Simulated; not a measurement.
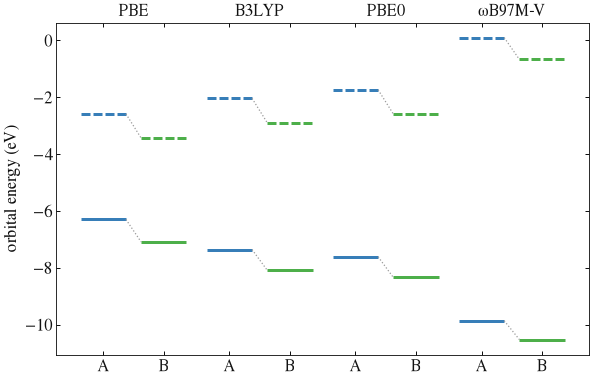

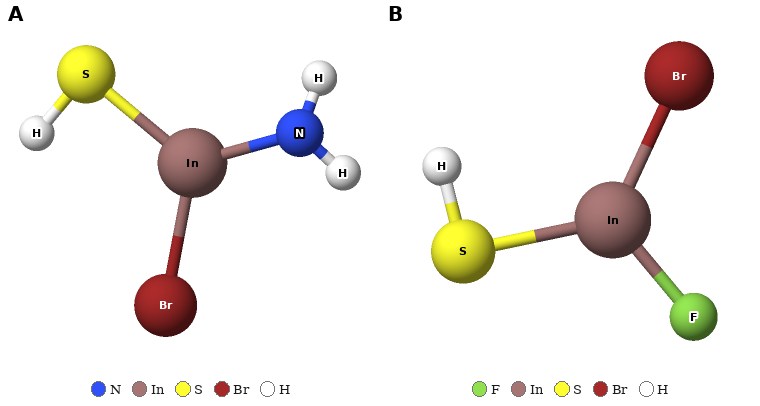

One change: A, InNH₃SBr (SMILES [NH2][In]([SH])[Br]), becomes B, InHSBrF (SMILES [F][In]([SH])[Br]). NH₂ on In is replaced by F. HOMO (solid) and LUMO (dashed) computed in def2-TZVPP at PBE0-D4/def2-TZVP geometries, both minima by their frequencies, gas phase. Empty levels above zero depend strongly on the basis.

### What does the change do to HOMO and LUMO?

PBE: the HOMO falls by 0.79 eV, the LUMO falls by 0.85 eV, and the separation goes from 3.71 to 3.66 eV. B3LYP: the HOMO falls by 0.73 eV, the LUMO falls by 0.86 eV, and the separation goes from 5.32 to 5.19 eV. PBE0: the HOMO falls by 0.72 eV, the LUMO falls by 0.85 eV, and the separation goes from 5.88 to 5.75 eV. ωB97M-V: the HOMO falls by 0.66 eV, the LUMO falls by 0.77 eV, and the separation goes from 9.96 to 9.86 eV.

### Do the functionals agree on the effect?

They agree on the direction for both levels; the HOMO shift lies between −0.79 and −0.66 eV and the LUMO shift between −0.86 and −0.77 eV, while the separations themselves differ by up to 6.2 eV between functionals.

Caveats: core potentials past krypton; spin-orbit coupling is left out, and with In it can shift these values.
